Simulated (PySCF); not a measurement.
# Excited-state calculation of CH10BPSi

- system: CH10BPSi
- method: TDDFT PBE0/def2-SVPD, vertical, gas phase, core orbitals frozen in the response (PySCF 2.14.0)

The geometry comes from this level: GFN2-xTB.

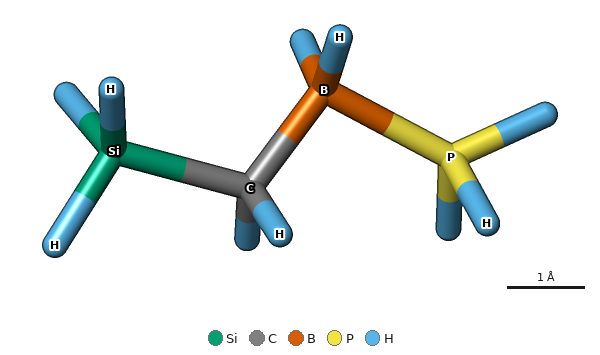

**Figure 1.** The input geometry (stick view, seen at a tilt). Bond lengths as drawn: B–C 1.63 Å, B–H 1.19 Å, B–P 1.93 Å, C–H 1.10 Å, C–Si 1.89 Å, H–P 1.38 to 1.39 Å and H–Si 1.47 Å.

### Input
```
{"job": {"kind": "uv", "xc": "PBE0", "basis": "def2-SVPD", "nstates": 6, "ntriplets": 2}, "charge": 0, "multiplicity": 1}
Si     2.325532    -0.370894    -0.129529
C      0.491301    -0.045041    -0.472265
B     -0.469714    -0.355296     0.809430
P     -2.199978     0.088364     0.069678
H      3.095774    -0.061028    -1.344074
H      2.547313    -1.777854     0.215316
H      2.810100     0.482410     0.958967
H      0.392955     0.997840    -0.794372
H      0.201521    -0.652775    -1.336962
H     -0.536150    -1.503159     1.121604
H     -0.318850     0.373613     1.739703
H     -2.331969     1.364903    -0.448272
H     -3.451590     0.033552     0.677189
H     -2.556924    -0.580086    -1.088578
```

The first line tells a small driver script what to run in PySCF; the rest is the geometry in Å.

Machine: 1 CPU thread, shared host.

Launched with:
```bash
OMP_NUM_THREADS=1 python <driver script> task.json out
```

### Output
```
coarse grid: 11624 points
cycle   1  E = -699.0565677252  dE =  2.653e-02  |g| = 4.402e-01  |ddm| = 4.211e+00
cycle   2  E = -699.0085328980  dE =  4.803e-02  |g| = 5.889e-01  |ddm| = 1.573e+00
cycle   3  E = -699.1208623658  dE = -1.123e-01  |g| = 4.669e-02  |ddm| = 8.399e-01
cycle   4  E = -699.1213756860  dE = -5.133e-04  |g| = 2.307e-02  |ddm| = 1.114e-01
cycle   5  E = -699.1215442028  dE = -1.685e-04  |g| = 3.524e-03  |ddm| = 4.397e-02
cycle   6  E = -699.1215478598  dE = -3.657e-06  |g| = 5.947e-04  |ddm| = 7.658e-03
final grid: 99992 points
cycle   7  E = -699.2043005015  dE = -2.040e-05  |g| = 5.860e-03  |ddm| = 9.493e-02
cycle   8  E = -699.2042926189  dE =  7.883e-06  |g| = 7.816e-03  |ddm| = 1.817e-02
cycle   9  E = -699.2043106568  dE = -1.804e-05  |g| = 4.546e-04  |ddm| = 1.030e-02
cycle  10  E = -699.2043107152  dE = -5.842e-08  |g| = 9.015e-05  |ddm| = 1.044e-03
cycle  11  E = -699.2043107176  dE = -2.455e-09  |g| = 2.826e-05  |ddm| = 2.280e-04
cycle  12  E = -699.2043107179  dE = -3.025e-10  |g| = 5.846e-06  |ddm| = 6.189e-05
```

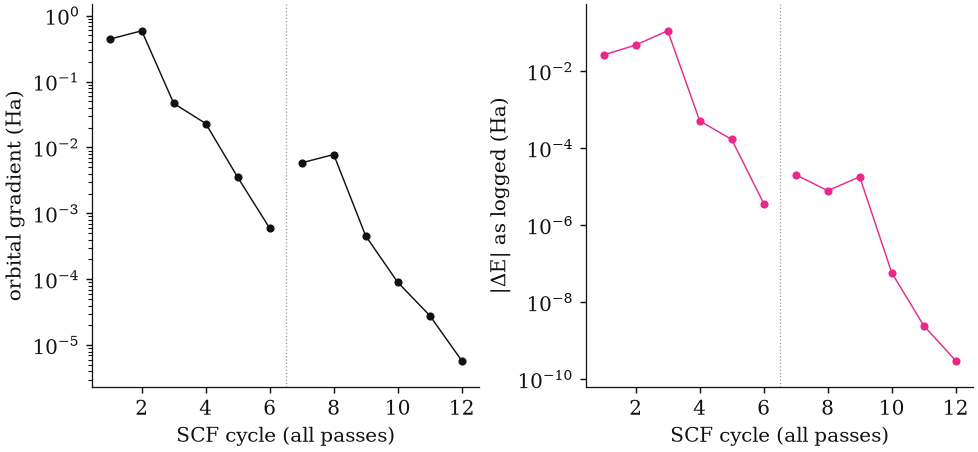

**Figure 2.** Convergence of the self-consistent field: orbital gradient and size of the energy change against the SCF cycle. The dotted line marks the change from a coarse to the final integration grid. The first 6 cycles use a coarse grid, the final grid takes over at cycle 7, and the field converges after 12 cycles in all.

```
converged SCF energy = -699.2043107179

Static polarisability (au): isotropic 87.268, principal 71.353 76.294 114.158

Singlet excitations
state   eV       nm        f      main configurations
  1   6.9694    177.9   0.00704   H->L 0.95
  2   7.1349    173.8   0.00522   H->L+2 0.96
  3   7.2354    171.4   0.37725   H->L+1 0.77, H->L+3 0.14
  4   7.3182    169.4   0.00088   H-1->L+1 0.51, H-1->L 0.46
  5   7.3823    167.9   0.04967   H->L+3 0.80, H->L+1 0.09
  6   7.4806    165.7   0.00000   H-1->L 0.53, H-1->L+1 0.45

Triplet excitations (Tamm-Dancoff, eV): 6.4592 6.6788
```

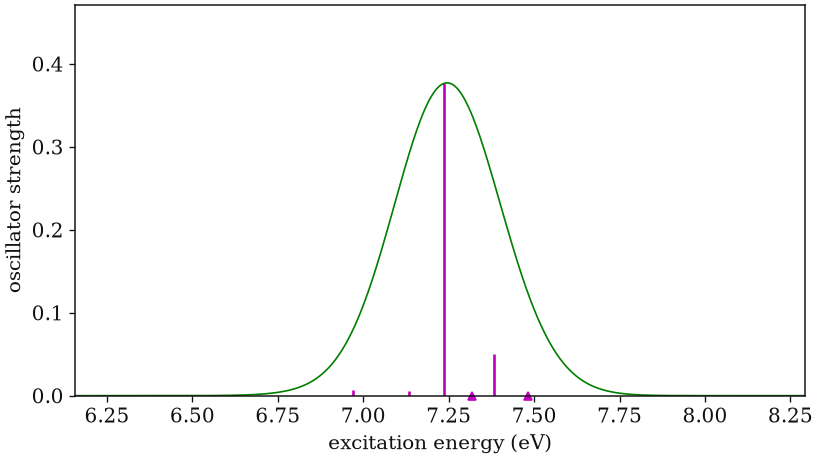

**Figure 3.** Computed excitations as sticks (degenerate states added up, dark ones marked on the axis), with a Gaussian envelope of 0.35 eV full width at half maximum, scaled to the tallest. Of the 6 states the lowest lies at 6.97 eV (f = 0.007); the strongest line is at 7.24 eV, or 171 nm (f = 0.377).

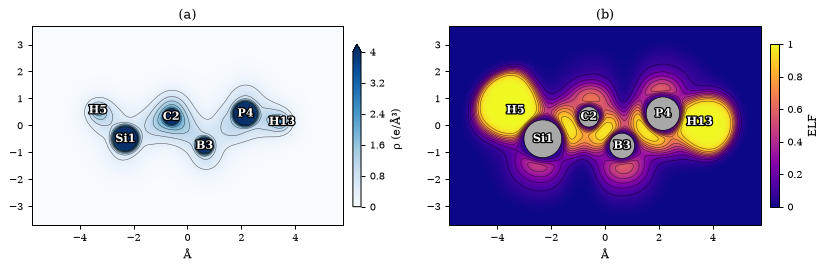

**Figure 4.** (a) total electron density; (b) electron localisation function on the plane of atoms Si1, C2 and B3. Grey discs, where drawn, cover atomic cores. The section cuts through Si, C, B, P and H sites. Si–H (1.47 Å): ρ at the midpoint is about 0.78 e/Å³; the ELF climbs to about 1 towards the hydrogen.

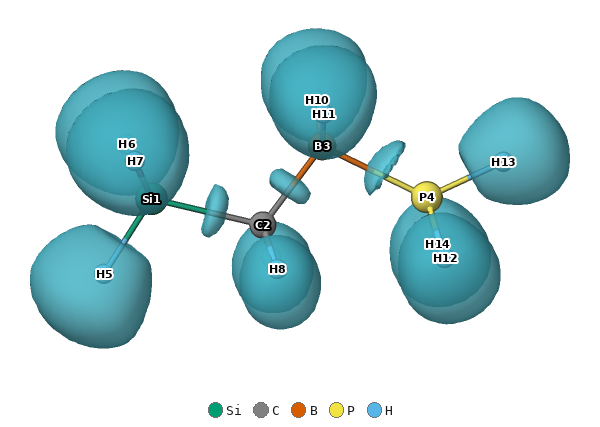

**Figure 5.** Isosurface of the electron localisation function at 0.9 (cyan), seen face on. Only the valence region is drawn (cores and ρ < 0.01 e/Å³ removed). C–Si (1.89 Å): the ELF peaks at about 0.95 between the atoms, which marks a shared electron pair.

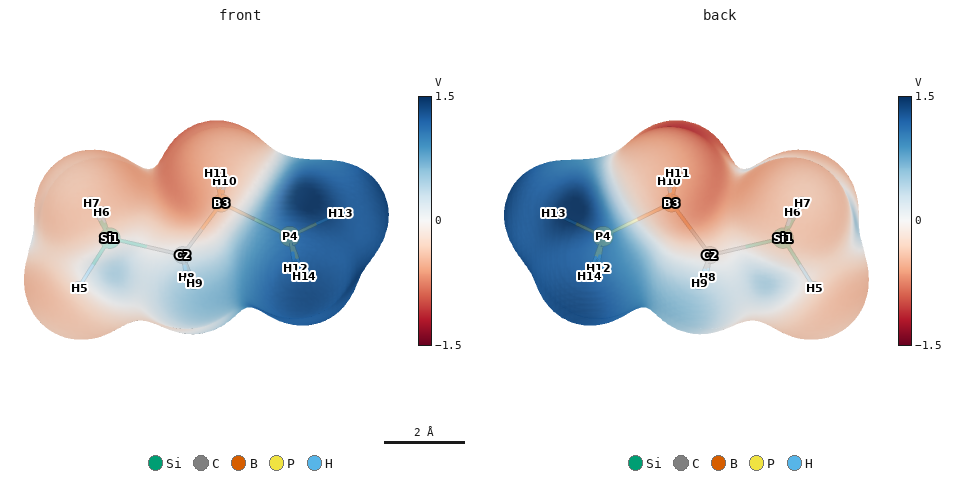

**Figure 6.** The molecular electrostatic potential painted on the density surface at 0.002 e/bohr³, seen face on and from behind; the colour scale runs from red (negative) to blue (positive). A positive charge is drawn to the negative regions and a negative charge to the positive ones. Its dipole moment is 4.53 D.

### Key numbers

```csv
quantity,value
outcome,converged
total energy,−699.204311 hartree
HOMO,−7.87 eV
LUMO,0.15 eV
dipole moment,4.53 D
mean polarisability,87.27 a.u.
lowest singlet excitation,6.97 eV
wall time,28 s
peak memory,0.71 GiB
```

Hardware used: one thread of Intel Xeon Platinum 8259CL. The machine was shared with other jobs.
